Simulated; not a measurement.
Run report: C2O2, geometry relaxation (part 2 of 2)

C2O2, SMILES [C-]#[O+].[C-]#[O+]; RHF/STO-3G.

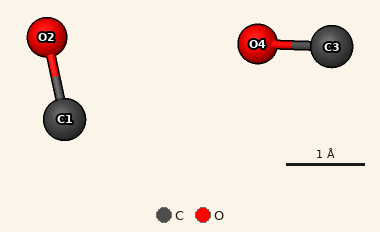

*The geometry at step 32 of the log (ball-and-stick view, seen at a tilt; atoms are numbered from 1 in the order of the input).*

Trajectory as extended XYZ, continued
```
4
Properties=species:S:1:pos:R:3:forces:R:3 step=12 energy=-6053.20991
C    -0.4102    0.9308    1.6268    0.0079  -0.0038  -0.0021
O     0.5258    0.2742    1.6988   -0.0073   0.0058   0.0018
C    -0.0588   -1.0280   -2.1559   -0.0018   0.0168   0.0084
O    -0.1736   -0.2538   -1.3191    0.0012  -0.0187  -0.0082
4
Properties=species:S:1:pos:R:3:forces:R:3 step=13 energy=-6053.21019
C    -0.4084    0.9344    1.6180    0.0264  -0.0174  -0.0003
O     0.5261    0.2776    1.7087   -0.0257   0.0191   0.0006
C    -0.0602   -1.0131   -2.1736   -0.0200   0.1319   0.1468
O    -0.1742   -0.2756   -1.3026    0.0193  -0.1336  -0.1471
4
Properties=species:S:1:pos:R:3:forces:R:3 step=14 energy=-6053.21027
C    -0.4044    0.9393    1.6025    0.0836  -0.0584   0.0089
O     0.5270    0.2832    1.7281   -0.0832   0.0598  -0.0084
C    -0.0603   -0.9897   -2.1987   -0.0435   0.2473   0.3255
O    -0.1789   -0.3094   -1.2812    0.0431  -0.2486  -0.3259
4
Properties=species:S:1:pos:R:3:forces:R:3 step=15 energy=-6053.21138
C    -0.4032    0.9366    1.5787    0.0059  -0.0037  -0.0001
O     0.5289    0.2944    1.7550   -0.0059   0.0052   0.0009
C    -0.0736   -0.9631   -2.2214   -0.0022   0.0065   0.0026
O    -0.1688   -0.3446   -1.2617    0.0023  -0.0079  -0.0033
4
Properties=species:S:1:pos:R:3:forces:R:3 step=16 energy=-6053.21122 accepted=F
C    -0.4035    0.9393    1.5690    0.0416  -0.0291   0.0062
O     0.5284    0.3047    1.7732   -0.0410   0.0296  -0.0055
C    -0.0890   -0.9384   -2.2471   -0.0242   0.2023   0.3592
O    -0.1526   -0.3823   -1.2444    0.0237  -0.2028  -0.3599
4
Properties=species:S:1:pos:R:3:forces:R:3 step=17 energy=-6053.21162
C    -0.4030    0.9361    1.5700    0.0056  -0.0038  -0.0001
O     0.5294    0.3009    1.7686   -0.0057   0.0050   0.0007
C    -0.0822   -0.9500   -2.2346   -0.0029   0.0112   0.0119
O    -0.1610   -0.3637   -1.2534    0.0030  -0.0124  -0.0124
4
Properties=species:S:1:pos:R:3:forces:R:3 step=18 energy=-6053.21092 accepted=F
C    -0.4035    0.9366    1.5555    0.0877  -0.0595   0.0193
O     0.5291    0.3121    1.7882   -0.0873   0.0600  -0.0186
C    -0.1003   -0.9227   -2.2587   -0.0220   0.2575   0.5022
O    -0.1420   -0.4026   -1.2345    0.0216  -0.2579  -0.5029
4
Properties=species:S:1:pos:R:3:forces:R:3 step=19 energy=-6053.21185
C    -0.4032    0.9350    1.5610    0.0034  -0.0025  -0.0007
O     0.5296    0.3079    1.7821   -0.0035   0.0034   0.0011
C    -0.0929   -0.9364   -2.2471   -0.0025   0.0090   0.0102
O    -0.1503   -0.3832   -1.2454    0.0025  -0.0099  -0.0105
4
Properties=species:S:1:pos:R:3:forces:R:3 step=20 energy=-6053.21197
C    -0.4036    0.9341    1.5527    0.0272  -0.0186   0.0050
O     0.5295    0.3140    1.7928   -0.0270   0.0192  -0.0045
C    -0.1033   -0.9229   -2.2578   -0.0063   0.0703   0.1322
O    -0.1392   -0.4018   -1.2371    0.0062  -0.0708  -0.1327
4
Properties=species:S:1:pos:R:3:forces:R:3 step=21 energy=-6053.21209
C    -0.4032    0.9311    1.5402    0.0697  -0.0460   0.0185
O     0.5298    0.3227    1.8104   -0.0698   0.0464  -0.0185
C    -0.1156   -0.9076   -2.2698   -0.0041   0.0914   0.1911
O    -0.1277   -0.4229   -1.2302    0.0042  -0.0918  -0.1911
4
Properties=species:S:1:pos:R:3:forces:R:3 step=22 energy=-6053.21236
C    -0.4039    0.9299    1.5331    0.0007  -0.0014  -0.0024
O     0.5283    0.3277    1.8168   -0.0003   0.0014   0.0026
C    -0.1275   -0.8944   -2.2758   -0.0003   0.0402   0.0893
O    -0.1136   -0.4399   -1.2236   -0.0001  -0.0402  -0.0896
4
Properties=species:S:1:pos:R:3:forces:R:3 step=23 energy=-6053.21231 accepted=F
C    -0.4007    0.9175    1.5077    0.1908  -0.1172   0.0723
O     0.5301    0.3409    1.8496   -0.1925   0.1184  -0.0727
C    -0.1411   -0.8828   -2.2843    0.0001   0.0353   0.0814
O    -0.1050   -0.4524   -1.2225    0.0016  -0.0365  -0.0809
4
Properties=species:S:1:pos:R:3:forces:R:3 step=24 energy=-6053.21245
C    -0.4035    0.9229    1.5168    0.0012  -0.0008   0.0001
O     0.5282    0.3293    1.8198   -0.0013   0.0019   0.0019
C    -0.1329   -0.8867   -2.2710   -0.0009   0.0181   0.0386
O    -0.1085   -0.4421   -1.2151    0.0010  -0.0191  -0.0406
4
Properties=species:S:1:pos:R:3:forces:R:3 step=25 energy=-6053.21235 accepted=F
C    -0.4027    0.9166    1.5036    0.1716  -0.1054   0.0648
O     0.5277    0.3447    1.8538   -0.1724   0.1059  -0.0653
C    -0.1569   -0.8738   -2.2880    0.0126   0.0841   0.2150
O    -0.0848   -0.4642   -1.2189   -0.0118  -0.0847  -0.2145
4
Properties=species:S:1:pos:R:3:forces:R:3 step=26 energy=-6053.21256
C    -0.4038    0.9217    1.5133    0.0232  -0.0150   0.0069
O     0.5275    0.3359    1.8329   -0.0233   0.0155  -0.0061
C    -0.1448   -0.8794   -2.2795    0.0010   0.0239   0.0559
O    -0.0957   -0.4549   -1.2161   -0.0010  -0.0243  -0.0568
4
Properties=species:S:1:pos:R:3:forces:R:3 step=27 energy=-6053.21264
C    -0.4033    0.9175    1.5035    0.0685  -0.0425   0.0248
O     0.5268    0.3440    1.8493   -0.0688   0.0428  -0.0247
C    -0.1583   -0.8694   -2.2868    0.0057   0.0396   0.1021
O    -0.0820   -0.4689   -1.2154   -0.0053  -0.0399  -0.1021
4
Properties=species:S:1:pos:R:3:forces:R:3 step=28 energy=-6053.21275
C    -0.4038    0.9160    1.4985    0.0293  -0.0187   0.0094
O     0.5251    0.3495    1.8576   -0.0292   0.0184  -0.0099
C    -0.1713   -0.8593   -2.2917    0.0090   0.0375   0.1045
O    -0.0667   -0.4828   -1.2139   -0.0090  -0.0373  -0.1040
4
Properties=species:S:1:pos:R:3:forces:R:3 step=29 energy=-6053.21284
C    -0.4021    0.9086    1.4838    0.0581  -0.0345   0.0246
O     0.5241    0.3563    1.8715   -0.0587   0.0349  -0.0249
C    -0.1821   -0.8506   -2.2928    0.0053   0.0210   0.0594
O    -0.0566   -0.4909   -1.2119   -0.0046  -0.0214  -0.0591
4
Properties=species:S:1:pos:R:3:forces:R:3 step=30 energy=-6053.21287
C    -0.4045    0.9083    1.4789    0.0409  -0.0253   0.0148
O     0.5212    0.3588    1.8717   -0.0403   0.0249  -0.0149
C    -0.1979   -0.8378   -2.2928    0.0195   0.0415   0.1343
O    -0.0355   -0.5061   -1.2073   -0.0201  -0.0411  -0.1343
4
Properties=species:S:1:pos:R:3:forces:R:3 step=31 energy=-6053.21300
C    -0.4029    0.9027    1.4683    0.0022  -0.0016   0.0001
O     0.5199    0.3634    1.8803   -0.0022   0.0017   0.0001
C    -0.2056   -0.8315   -2.2919   -0.0004   0.0014   0.0027
O    -0.0282   -0.5113   -1.2062    0.0004  -0.0015  -0.0029
4
Properties=species:S:1:pos:R:3:forces:R:3 step=32 energy=-6053.21303
C    -0.4024    0.8998    1.4625    0.0005  -0.0006  -0.0004
O     0.5187    0.3669    1.8863   -0.0006   0.0007   0.0004
C    -0.2128   -0.8260   -2.2923   -0.0005   0.0012   0.0019
O    -0.0202   -0.5174   -1.2060    0.0005  -0.0013  -0.0020
4
Properties=species:S:1:pos:R:3:forces:R:3 step=33 energy=-6053.14025 accepted=F
C    -0.4004    0.8700    1.3958    1.1549  -0.5953   0.7036
O     0.5021    0.4059    1.9481   -1.1539   0.5937  -0.7055
C    -0.3095   -0.7519   -2.2942    1.4300   0.5391   3.9085
O     0.0910   -0.6007   -1.1991   -1.4310  -0.5375  -3.9066
4
Properties=species:S:1:pos:R:3:forces:R:3 step=34 energy=-6053.21306
C    -0.4021    0.8973    1.4573    0.0000  -0.0003  -0.0005
O     0.5175    0.3702    1.8917   -0.0001   0.0003   0.0005
C    -0.2200   -0.8206   -2.2926   -0.0007   0.0005   0.0000
O    -0.0121   -0.5236   -1.2058    0.0008  -0.0006   0.0001
4
Properties=species:S:1:pos:R:3:forces:R:3 step=35 energy=-6053.19339 accepted=F
C    -0.3997    0.8743    1.4080    0.6518  -0.3431   0.3792
O     0.5054    0.3987    1.9364   -0.6514   0.3424  -0.3802
C    -0.2881   -0.7676   -2.2920    0.6817   0.3566   2.0986
O     0.0657   -0.5822   -1.2018   -0.6821  -0.3559  -2.0976
4
Properties=species:S:1:pos:R:3:forces:R:3 step=36 energy=-6053.21184 accepted=F
C    -0.4009    0.8859    1.4328    0.1704  -0.0941   0.0889
O     0.5115    0.3842    1.9135   -0.1703   0.0938  -0.0893
C    -0.2537   -0.7943   -2.2920    0.1431   0.1237   0.5566
O     0.0264   -0.5525   -1.2037   -0.1433  -0.1234  -0.5562
4
Properties=species:S:1:pos:R:3:forces:R:3 step=37 energy=-6053.21302 accepted=F
C    -0.4014    0.8916    1.4451    0.0447  -0.0254   0.0217
O     0.5145    0.3772    1.9027   -0.0447   0.0253  -0.0219
C    -0.2365   -0.8077   -2.2924    0.0313   0.0356   0.1421
O     0.0067   -0.5377   -1.2049   -0.0313  -0.0355  -0.1419
4
Properties=species:S:1:pos:R:3:forces:R:3 step=38 energy=-6053.21308
C    -0.4015    0.8939    1.4504    0.0117  -0.0068   0.0055
O     0.5160    0.3739    1.8978   -0.0119   0.0069  -0.0055
C    -0.2283   -0.8141   -2.2924    0.0056   0.0084   0.0302
O    -0.0030   -0.5304   -1.2053   -0.0055  -0.0085  -0.0301
4
Properties=species:S:1:pos:R:3:forces:R:3 step=39 energy=-6053.21308 accepted=F
C    -0.4015    0.8911    1.4438    0.0251  -0.0145   0.0117
O     0.5139    0.3780    1.9036   -0.0250   0.0143  -0.0119
C    -0.2392   -0.8055   -2.2919    0.0211   0.0231   0.0936
O     0.0100   -0.5403   -1.2049   -0.0212  -0.0229  -0.0934
4
Properties=species:S:1:pos:R:3:forces:R:3 step=40 energy=-6053.21310
C    -0.4009    0.8913    1.4453    0.0084  -0.0047   0.0043
O     0.5149    0.3768    1.9025   -0.0086   0.0048  -0.0043
C    -0.2340   -0.8095   -2.2921    0.0037   0.0055   0.0199
O     0.0033   -0.5353   -1.2052   -0.0034  -0.0057  -0.0198
4
Properties=species:S:1:pos:R:3:forces:R:3 step=41 energy=-6053.21308 accepted=F
C    -0.4017    0.8888    1.4380    0.0147  -0.0089   0.0059
O     0.5120    0.3807    1.9064   -0.0142   0.0085  -0.0060
C    -0.2484   -0.7975   -2.2899    0.0272   0.0251   0.1094
O     0.0214   -0.5486   -1.2039   -0.0277  -0.0246  -0.1093
4
Properties=species:S:1:pos:R:3:forces:R:3 step=42 energy=-6053.21310
C    -0.4012    0.8913    1.4448    0.0007  -0.0006  -0.0001
O     0.5144    0.3771    1.9023   -0.0008   0.0006   0.0000
C    -0.2360   -0.8078   -2.2916   -0.0021  -0.0014  -0.0072
O     0.0061   -0.5373   -1.2050    0.0021   0.0014   0.0073
4
Properties=species:S:1:pos:R:3:forces:R:3 step=43 energy=-6053.21312
C    -0.4003    0.8873    1.4368    0.0113  -0.0062   0.0060
O     0.5126    0.3812    1.9089   -0.0115   0.0064  -0.0060
C    -0.2449   -0.8005   -2.2906    0.0066   0.0073   0.0295
O     0.0158   -0.5446   -1.2045   -0.0065  -0.0074  -0.0295
4
Properties=species:S:1:pos:R:3:forces:R:3 step=44 energy=-6053.21312
C    -0.3998    0.8842    1.4305    0.0084  -0.0046   0.0045
O     0.5108    0.3847    1.9139   -0.0085   0.0046  -0.0045
C    -0.2532   -0.7936   -2.2895    0.0145   0.0131   0.0578
O     0.0255   -0.5520   -1.2044   -0.0144  -0.0132  -0.0577
4
Properties=species:S:1:pos:R:3:forces:R:3 step=45 energy=-6053.21314
C    -0.4000    0.8844    1.4306    0.0024  -0.0014   0.0010
O     0.5106    0.3847    1.9136   -0.0024   0.0014  -0.0011
C    -0.2540   -0.7929   -2.2891    0.0036   0.0034   0.0148
O     0.0267   -0.5530   -1.2045   -0.0036  -0.0034  -0.0147
4
Properties=species:S:1:pos:R:3:forces:R:3 step=46 energy=-6053.21314
C    -0.3998    0.8836    1.4290    0.0001  -0.0001  -0.0001
O     0.5102    0.3856    1.9149   -0.0001   0.0001   0.0001
C    -0.2558   -0.7913   -2.2888   -0.0001   0.0002   0.0003
O     0.0286   -0.5545   -1.2046    0.0001  -0.0002  -0.0002
4
Properties=species:S:1:pos:R:3:forces:R:3 step=47 energy=-6053.21314
C    -0.3994    0.8816    1.4251    0.0018  -0.0010   0.0008
O     0.5092    0.3876    1.9177   -0.0018   0.0010  -0.0009
C    -0.2604   -0.7873   -2.2878    0.0009   0.0009   0.0039
O     0.0340   -0.5586   -1.2044   -0.0009  -0.0009  -0.0038
4
Properties=species:S:1:pos:R:3:forces:R:3 step=48 energy=-6053.21314 accepted=F
C    -0.3987    0.8779    1.4175    0.0145  -0.0078   0.0080
O     0.5070    0.3916    1.9231   -0.0144   0.0078  -0.0080
C    -0.2697   -0.7793   -2.2857    0.0130   0.0087   0.0445
O     0.0447   -0.5668   -1.2044   -0.0130  -0.0087  -0.0445
4
Properties=species:S:1:pos:R:3:forces:R:3 step=49 energy=-6053.21314
C    -0.3992    0.8808    1.4235   -0.0008   0.0005  -0.0002
O     0.5089    0.3880    1.9181    0.0007  -0.0004   0.0003
C    -0.2612   -0.7865   -2.2871   -0.0006  -0.0002  -0.0017
O     0.0347   -0.5590   -1.2040    0.0007   0.0001   0.0016
4
Properties=species:S:1:pos:R:3:forces:R:3 step=50 energy=-6053.21314
C    -0.3991    0.8796    1.4209    0.0010  -0.0006   0.0005
O     0.5080    0.3894    1.9199   -0.0010   0.0006  -0.0005
C    -0.2651   -0.7832   -2.2863    0.0013   0.0010   0.0047
O     0.0394   -0.5626   -1.2040   -0.0013  -0.0010  -0.0047
4
Properties=species:S:1:pos:R:3:forces:R:3 step=51 energy=-6053.21314
C    -0.3989    0.8791    1.4199    0.0011  -0.0006   0.0006
O     0.5077    0.3901    1.9210   -0.0011   0.0006  -0.0006
C    -0.2665   -0.7820   -2.2862    0.0011   0.0008   0.0038
O     0.0409   -0.5639   -1.2042   -0.0011  -0.0008  -0.0038
4
Properties=species:S:1:pos:R:3:forces:R:3 step=52 energy=-6053.21314
C    -0.3988    0.8788    1.4195    0.0002  -0.0001   0.0001
O     0.5076    0.3905    1.9217   -0.0002   0.0001  -0.0001
C    -0.2671   -0.7815   -2.2862    0.0000   0.0000   0.0000
O     0.0417   -0.5645   -1.2044    0.0000   0.0000   0.0000
```

This output came from the following input.

Input file
```yaml
crystal:
  periodic: [false, false, false]
  atoms:
    - { symbol: C, position_ang: [-0.42959765, 0.87734289, 1.65079988] }
    - { symbol: O, position_ang: [0.53784541, 0.27137581, 1.67855884] }
    - { symbol: C, position_ang: [-0.08097659, -1.1127076, -2.01336969] }
    - { symbol: O, position_ang: [-0.14398117, -0.1126911, -1.46542903] }
basis:
  gaussian: { orbitals: STO-3G }
hamiltonian:
  xc: hf
relax:
  f_tol: 0.002
  max_steps: 150
```

Run as:
```bash
dft run input.yaml --threads 2 --pin off --max-ram 5120MiB --backend cpu --events-out ev --progress --plain --runs-dir out
```

Key numbers

```json
{"quantity": "outcome", "value": "converged"}
{"quantity": "total energy", "value": "−6053.2131 eV"}
{"quantity": "SCF solution under orbital rotations", "value": "stable"}
{"quantity": "largest force (length of the vector) at the end", "value": "under 0.001 eV/Å"}
{"quantity": "hardware", "value": "2 threads of Oxide Virtual Turin-like (Zen 5), 32 GiB of memory available, shared host"}
{"quantity": "wall time", "value": "4.7 s (CPU time 7.1 s)"}
{"quantity": "peak memory", "value": "0.089 GiB"}
```
